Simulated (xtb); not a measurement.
# C3H9OSi (SMILES C[C](C)O[SiH3]): GFN1-xTB

What is the vertical doublet–quartet gap of C3H9OSi at GFN1-xTB? 

The results are computed with xtb 6.7.1.

10 further runs of the same task are left out: 10 set aside as unsound or not needed.

## 1. The structure to begin with

C3H9OSi has 14 atoms, charge 0, and is taken as a doublet. As SMILES, `C[C](C)O[SiH3]`. Geometry: relaxed at GFN2-xTB. This is one conformer, not always the lowest.

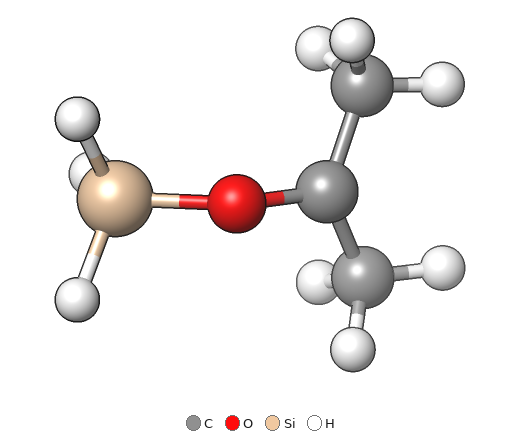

The structure, seen from a chosen angle (carbon grey, oxygen red, silicon light orange, hydrogen white).

## 2. Energy and gradient at GFN1-xTB

struc.tmol reads:

```
$coord
     -2.404695390848      1.626506172727      1.579244122350  c
      0.218263367394      1.087329514848      0.718549461628  c
      2.174753516003      0.098605909183      2.480057668698  c
      0.543844281406      0.610721688957     -1.758805898712  o
      0.226615956865     -1.610273425316     -3.844156471759  si
     -3.312538718379      2.953906494448      0.294664994613  h
     -2.399479746744      2.412859007706      3.476529151474  h
     -3.555217347303     -0.100306662695      1.590336814701  h
      1.976332272917      0.950929083173      4.338074188952  h
      4.056183742942      0.496204285804      1.746239219983  h
      2.018964494289     -1.959154662445      2.685508692967  h
     -0.802698965957     -3.933030291400     -2.744543737100  h
      2.763724457265     -2.053546482370     -4.833012358253  h
     -1.504070817112     -0.580788427142     -5.728666952281  h
$end
```

Started as:

```bash
$ xtb --gfn 1 --grad -c 0 --uhf 1 --json --parallel 1 -- struc.tmol > struc.out 2> xtb.err
```

Output:

```text
* xtb version 6.7.1
[...]
          :  # basis functions                  44          :
[...]
          :  # electrons                        31          :
[...]
          :  Hamiltonian                  GFN1-xTB          :
[...]
          :  net charge                          0          :
          :  unpaired electrons                  1          :
[...]
   *** convergence criteria satisfied after 9 iterations ***
[...]
         ::                     SUMMARY                     ::
         :::::::::::::::::::::::::::::::::::::::::::::::::::::
         :: total energy             -17.782384269287 Eh    ::
         :: gradient norm              0.038707888867 Eh/a0 ::
         :: HOMO-LUMO gap              3.626341572328 eV    ::
         ::.................................................::
         :: SCC energy               -17.967058924954 Eh    ::
         :: -> electrostatic           0.025395939088 Eh    ::
         :: repulsion energy           0.189388333938 Eh    ::
         :: dispersion energy         -0.004713678271 Eh    ::
         :: halogen bond corr.         0.000000000000 Eh    ::
         :: add. restraining           0.000000000000 Eh    ::
         :: total charge              -0.000000000000 e     ::
         :::::::::::::::::::::::::::::::::::::::::::::::::::::
[...]
        16        1.0000           -0.3120229              -8.4906 (HOMO)
        17                         -0.1787573              -4.8642 (LUMO)
[...]
     #   Z sym  total        # sym  WBO       # sym  WBO       # sym  WBO
 ---------------------------------------------------------------------------
     1   6 c    3.997 --     2 c    1.040     7 h    0.984     6 h    0.976
                             8 h    0.953
     2   6 c    3.285 --     3 c    1.040     1 c    1.040     4 o    1.029
     3   6 c    3.997 --     2 c    1.040     9 h    0.984    10 h    0.976
                            11 h    0.953
     4   8 o    2.458 --     5 si   1.355     2 c    1.029
     5  14 si   4.287 --     4 o    1.355    14 h    0.943    13 h    0.943
                            12 h    0.942
     6   1 h    1.008 --     1 c    0.976
     7   1 h    1.008 --     1 c    0.984
     8   1 h    1.000 --     1 c    0.953
     9   1 h    1.008 --     3 c    0.984
    10   1 h    1.008 --     3 c    0.976
[...]
          | TOTAL ENERGY              -17.782384269287 Eh   |
          | GRADIENT NORM               0.038707888867 Eh/α |
          | HOMO-LUMO GAP               3.626341572328 eV   |
           -------------------------------------------------
[...]
```

Standard error:

```text
normal termination of xtb
```

Run time: 0.058 s. Hardware: 1 thread of Intel Xeon Platinum 8259CL at 2.50GHz (Skylake/Cascade Lake), shared host.

## 3. The quartet at the same level

.CHRG reads:

```
0
```

.UHF reads:

```
3
```

input.xyz reads:

```xyz
14

C     -1.272510     0.860710     0.835700
C      0.115500     0.575390     0.380240
C      1.150830     0.052180     1.312390
O      0.287790     0.323180    -0.930720
Si     0.119920    -0.852120    -2.034240
H     -1.752920     1.563140     0.155930
H     -1.269750     1.276830     1.839700
H     -1.881340    -0.053080     0.841570
H      1.045830     0.503210     2.295610
H      2.146440     0.262580     0.924070
H      1.068390    -1.036740     1.421110
H     -0.424770    -2.081270    -1.452350
H      1.462500    -1.086690    -2.557520
H     -0.795920    -0.307340    -3.031480
```

Started as:

```bash
$ xtb input.xyz --gfn 1 --grad > run.log
```

Output:

```text
* xtb version 6.7.1
[...]
          :  # basis functions                  44          :
[...]
          :  # electrons                        31          :
[...]
          :  Hamiltonian                  GFN1-xTB          :
[...]
          :  net charge                          0          :
          :  unpaired electrons                  3          :
[...]
   *** convergence criteria satisfied after 16 iterations ***
[...]
         ::                     SUMMARY                     ::
         :::::::::::::::::::::::::::::::::::::::::::::::::::::
         :: total energy             -17.503488089342 Eh    ::
         :: gradient norm              0.075019541490 Eh/a0 ::
         :: HOMO-LUMO gap              0.829671102232 eV    ::
         ::.................................................::
         :: SCC energy               -17.688162745014 Eh    ::
         :: -> electrostatic           0.022040491644 Eh    ::
         :: repulsion energy           0.189388333943 Eh    ::
         :: dispersion energy         -0.004713678271 Eh    ::
         :: halogen bond corr.         0.000000000000 Eh    ::
         :: add. restraining           0.000000000000 Eh    ::
         :: total charge              -0.000000000294 e     ::
         :::::::::::::::::::::::::::::::::::::::::::::::::::::
[...]
        17        1.0000           -0.1632858              -4.4432 (HOMO)
        18        0.0000           -0.1327960              -3.6136 (LUMO)
[...]
     #   Z sym  total        # sym  WBO       # sym  WBO       # sym  WBO
 ---------------------------------------------------------------------------
     1   6 C    3.972 --     2 C    0.993     7 H    0.976     6 H    0.969
                             8 H    0.948
     2   6 C    3.247 --     4 O    1.046     1 C    0.993     3 C    0.993
     3   6 C    3.972 --     2 C    0.993     9 H    0.975    10 H    0.969
                            11 H    0.948
     4   8 O    2.433 --     5 Si   1.268     2 C    1.046
     5  14 Si   3.890 --     4 O    1.268    12 H    0.798    14 H    0.732
                            13 H    0.731
     6   1 H    1.035 --     1 C    0.969
     7   1 H    1.029 --     1 C    0.976
     8   1 H    1.064 --     1 C    0.948
     9   1 H    1.029 --     3 C    0.975
    10   1 H    1.036 --     3 C    0.969
[...]
          | TOTAL ENERGY              -17.503488089342 Eh   |
          | GRADIENT NORM               0.075019541490 Eh/α |
          | HOMO-LUMO GAP               0.829671102232 eV   |
           -------------------------------------------------
[...]
```

Standard error:

```text
normal termination of xtb
```

Run time: 0.054 s. Hardware: 1 thread of Intel Xeon Platinum 8259CL at 2.50GHz (Skylake/Cascade Lake), shared host.

## 4. Results

Level: GFN1-xTB.

```
                                        quantity          value
                           doublet: total energy   -17.78238 Eh
                          doublet: dipole moment         1.75 D
            doublet: HOMO energy (partly filled)       -8.49 eV
                            doublet: LUMO energy       -4.86 eV
                      doublet: dispersion energy  -12.38 kJ/mol
               doublet: largest force on an atom     1.448 eV/Å
                           quartet: total energy   -17.50349 Eh
                          quartet: dipole moment         1.66 D
            quartet: HOMO energy (partly filled)       -4.44 eV
                            quartet: LUMO energy       -3.61 eV
                      quartet: dispersion energy  -12.38 kJ/mol
               quartet: largest force on an atom     3.354 eV/Å
vertical energy of the quartet above the doublet       7.589 eV
```

The method runs without spin polarisation, so open shells lack the exchange term that lowers high spin: such gaps come out too high and can have the wrong sign. The largest force (doublet) is 1.45 eV/Å: the shape isn't a stationary point for this species at this level. At this shape the quartet lies 7.59 eV (732 kJ/mol) above the doublet. Mulliken charges (quartet) run from -0.34 on O4 to +0.18 on C2.
